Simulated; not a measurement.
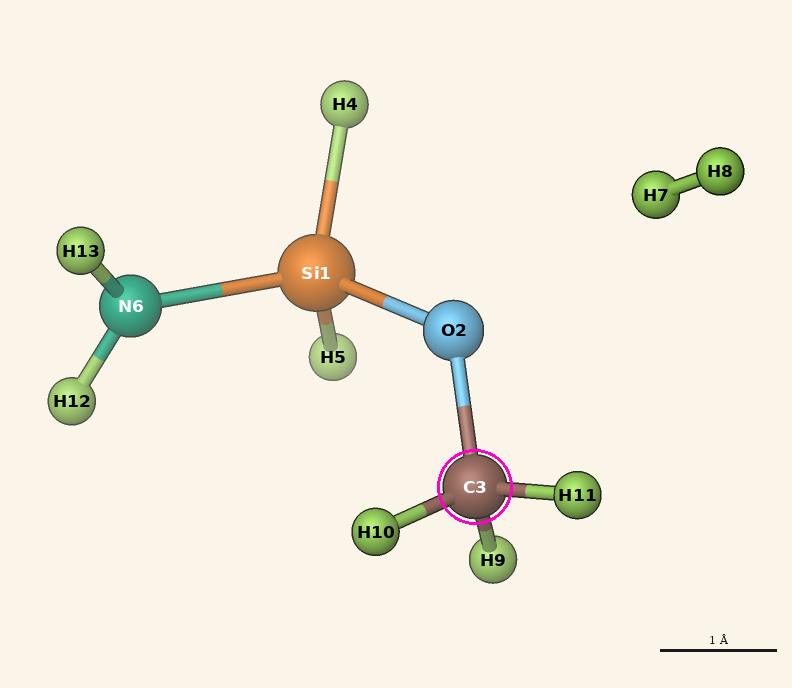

Orthographic view. Atoms fade into the background with distance from the viewer. The computed structure is the end point of a PBE0-D4/def2-TZVP optimisation.

> Name the neighbours of the circled atom.

The circled atom is C3; it is bonded to O2, H9, H10, H11.

> Of C3 and H9, which is nearer the viewer?

C3; the bond to H9 points away from the viewer, so it looks shorter than its 1.10 Å.

> What is the shortest path along bonds from the circled atom to H5?

C3–O2–Si1–H5, 3 bonds; through space the two are 3.15 Å apart.

> Which atom is nearest the viewer?

H8, 1.9 Å in front of the mean position.

Timing: the PBE0-D4/def2-TZVP run behind this (13 atoms in its input) took 8.1 min of wall time on 4 threads of Intel Xeon at 2.5 GHz. The host was shared, so the time is rough. The program was a development build.
